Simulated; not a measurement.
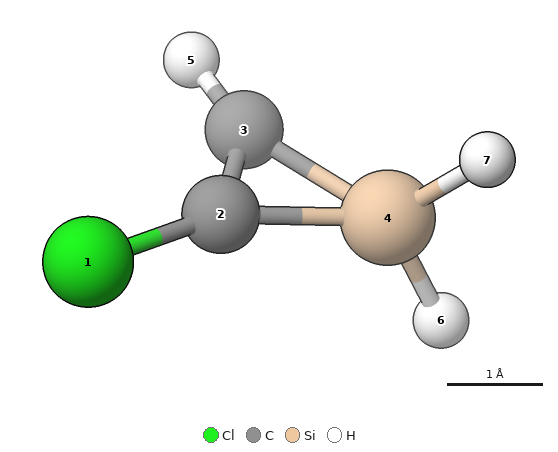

Fig. 1: The input geometry (ball-and-stick view, seen at a tilt; atoms are numbered from 1 in the order of the input). Bond lengths as drawn: C–C 1.33 Å, C–Cl 1.73 Å, C–H 1.08 Å, C–Si 1.82 to 1.84 Å and H–Si 1.48 Å.

Frequency calculation, with input and output: C₂H₃ClSi

C₂H₃ClSi, computed with B3LYP/6-31G*, RKS.

The geometry was optimised with B3LYP/6-31G*. Figures and captions count atoms from 1; the log counts them from 0 in places.

## Input file
```yaml
crystal:
  periodic: [false, false, false]
  atoms:
    - {symbol: Cl, position_ang: [-1.184486, -2.325573, 0.417977]}
    - {symbol: C, position_ang: [-0.357132, -0.822515, 0.164555]}
    - {symbol: C, position_ang: [0.842343, -0.335450, 0.471246]}
    - {symbol: Si, position_ang: [-0.186832, 0.882278, -0.443535]}
    - {symbol: H, position_ang: [1.738889, -0.673258, 0.980103]}
    - {symbol: H, position_ang: [-0.838326, 2.025631, 0.242030]}
    - {symbol: H, position_ang: [0.046745, 1.180988, -1.878077]}
basis:
  gaussian:
    orbitals: "6-31G*"
hamiltonian:
  xc: {name: B3LYP}
phonons:
  temperatures: {t_min: 298.15, t_max: 298.15, t_step: 1}
```

Machine: 1 thread of Arm Neoverse V2, 112 GiB of memory available, shared host.

Command:
```bash
dft run molecule.yaml --threads 1 --pin off --max-ram 3480MiB --events-out events.jsonl --progress --plain --runs-dir runs
```

## Log
```
Functional definition: B3LYP
  name "B3LYP"
  parameter a0 = 0.2
  parameter ax = 0.72
  parameter ac = 0.81
  exchange = (1 - a0 - ax)*slater_x + ax*b88_x + a0*exact_x
  correlation = (1 - ac)*vwn_rpa_c + ac*lyp_c
791 factors; integrals over basis functions are off by at most 6.1e-4 eV
mean field evaluation 1: about -22516.3054 eV, gradient 4.3e1 eV
mean field evaluation 2: about -22510.0499 eV, gradient 6.1e1 eV
mean field evaluation 4: about -22520.8705 eV, gradient 1.9e0 eV
mean field evaluation 8: about -22520.8966 eV, gradient 2.3e-2 eV
mean field evaluation 16: about -22520.8966 eV, gradient 7.8e-5 eV
mean field -22520.89656966 eV, -827.6276837230 hartree, gradient 7.8e-5 eV, S^2 0.000000; 0 other end points of the search recorded, 0 dependent functions left out
the calculation of the forces begins
reference -22520.89679755 eV, -827.6276920979 hartree; 23, 23 occupied and 51, 51 virtual orbitals, 791 factors
these checks for a lower state are left out or cut short: stability, starts, cluster_reference, orbital_swaps, neighbouring_geometries, increment
791 factors; integrals over basis functions are off by at most 6.1e-4 eV
mean field -22520.89655272 eV, -827.6276831007 hartree, gradient 1.6e-6 eV, S^2 0.000000; 0 other end points of the search recorded, 0 dependent functions left out
[... from here on the field's lines of each further geometry are left out, up to the last ...]
the calculation of the forces begins
reference -22520.89677970 eV, -827.6276914420 hartree; 23, 23 occupied and 51, 51 virtual orbitals, 791 factors
these checks for a lower state are left out or cut short: stability, starts, cluster_reference, orbital_swaps, neighbouring_geometries, increment
791 factors; integrals over basis functions are off by at most 6.1e-4 eV
mean field -22520.89655032 eV, -827.6276830122 hartree, gradient 1.9e-6 eV, S^2 0.000000; 0 other end points of the search recorded, 0 dependent functions left out
the calculation of the forces begins
reference -22520.89677819 eV, -827.6276913864 hartree; 23, 23 occupied and 51, 51 virtual orbitals, 791 factors
Total energy: -22520.89679755 eV, -827.6276920979 hartree
Atom 0 at    -1.184486    -2.325573     0.417977 Å, force    -0.000263     0.000067    -0.000136 eV/Å
Atom 1 at    -0.357132    -0.822515     0.164555 Å, force     0.000666     0.000989    -0.000116 eV/Å
Atom 2 at     0.842343    -0.335450     0.471246 Å, force    -0.000321    -0.000456     0.000048 eV/Å
Atom 3 at    -0.186832     0.882278    -0.443535 Å, force     0.000044    -0.000215     0.000104 eV/Å
Atom 4 at     1.738889    -0.673258     0.980103 Å, force     0.000094     0.000196    -0.000039 eV/Å
Atom 5 at    -0.838326     2.025631     0.242030 Å, force    -0.000206    -0.000198     0.000300 eV/Å
Atom 6 at     0.046745     1.180988    -1.878077 Å, force    -0.000014    -0.000382    -0.000161 eV/Å
Dipole moment:     0.185498     0.261650    -0.026802 e Å
Vibrations: 267.60 282.62 469.04 553.93 665.17 670.88 735.95 832.07 934.03 1002.34 1057.06 1610.18 2256.75 2268.46 3231.27 cm⁻¹, zero-point energy 1.043783 eV
```

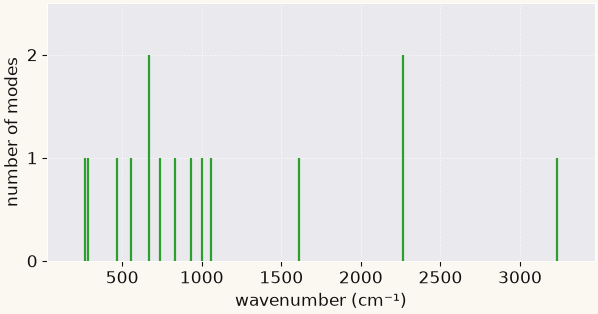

Fig. 2: Harmonic vibrational wavenumbers from the force constants; neighbouring modes closer than 13 cm⁻¹ are counted in one stick. 15 modes from 268 to 3231 cm⁻¹, none imaginary.

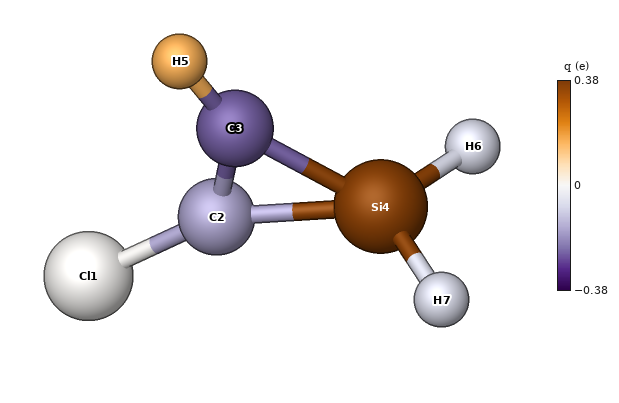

Fig. 3: Mulliken charges, as the colour of each atom (ball-and-stick view, seen at a tilt; atoms are numbered from 1 in the order of the input; Mulliken charges depend strongly on the basis). By element: Cl +0.01, C −0.25 to −0.16, Si +0.36 and H −0.06 to +0.16 e.

## Key numbers

```tsv
quantity	value
outcome	converged
total energy	−827.627692 hartree
basis functions	74
largest force	0.001 eV/Å
zero-point energy	0.038358 hartree
dipole moment	1.55 D
wavenumbers, lowest and highest	268 and 3231 cm⁻¹
wall time	53 s
peak memory	0.14 GiB
```
